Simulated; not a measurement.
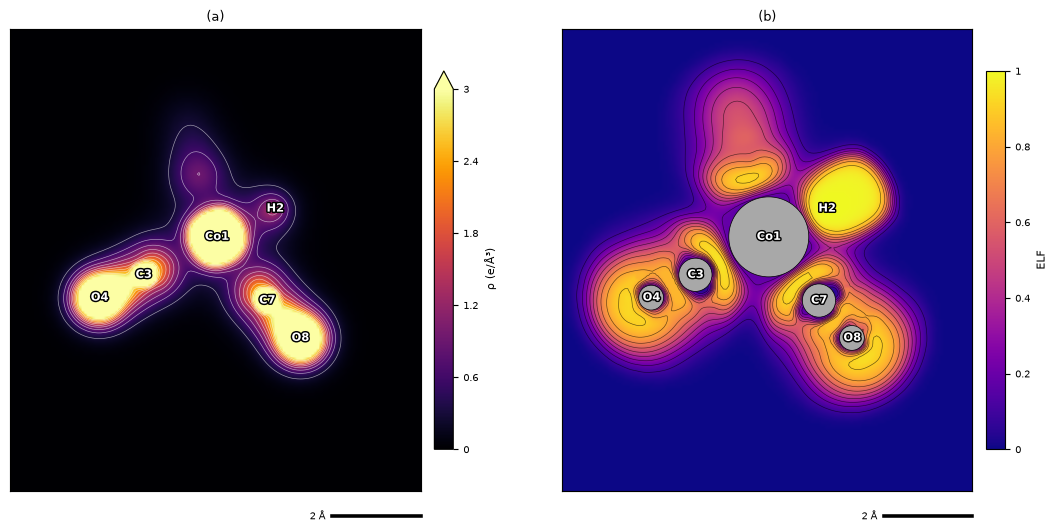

The picture shows: C4HCoO4 (charge +1, doublet). (a) total electron density; (b) ELF on the plane of atoms C3, Co1 and C7. Grey discs cover the atomic cores in the ELF map.

Geometry: r2SCAN-D4/def2-SVP.

The calculation used UKS PBE0-D4/def2-TZVP.

```xyz
10

Co   -0.2937   -0.0006    0.0508
H    -0.5882    0.0021    1.4993
C    -0.1645   -0.0046   -1.8178
O    -0.0817   -0.0071   -2.9447
C     1.5416    0.0047    0.4481
O     2.6326    0.0079    0.7441
C    -0.6580    1.7733    0.3710
O    -0.8759    2.8525    0.6285
C    -0.6497   -1.7747    0.3792
O    -0.8626   -2.8537    0.6416
```

> What does the map show?

The plane passes through Co, H, C and O nuclei. C–O (1.13 Å): the density is about 4.2 e/Å³ at the midpoint; the ELF peaks at about 0.85 between the atoms (a multiple bond). C–Co (1.84 Å): ρ at the midpoint is about 0.88 e/Å³; the ELF peaks at about 0.95 in the valence shell of C, 0.6 Å from its nucleus, and is about 0.25 at the midpoint. Co–H (1.48 Å): the density is about 1.5 e/Å³ at the midpoint; the ELF climbs to about 1 towards the hydrogen. The ELF also peaks beside O8 and O4, away from the bonds: non-bonding electrons, paired or unpaired.

Time and hardware: the PBE0-D4/def2-TZVP single point behind this (10 atoms in its input) took 20 s (wall time) on 4 threads of Arm Neoverse V2. The command was `dft run in.yaml --threads 4 --pin off --events-out ev --progress --plain --max-ram 8704MiB`. The host was shared, and the program was a development build.
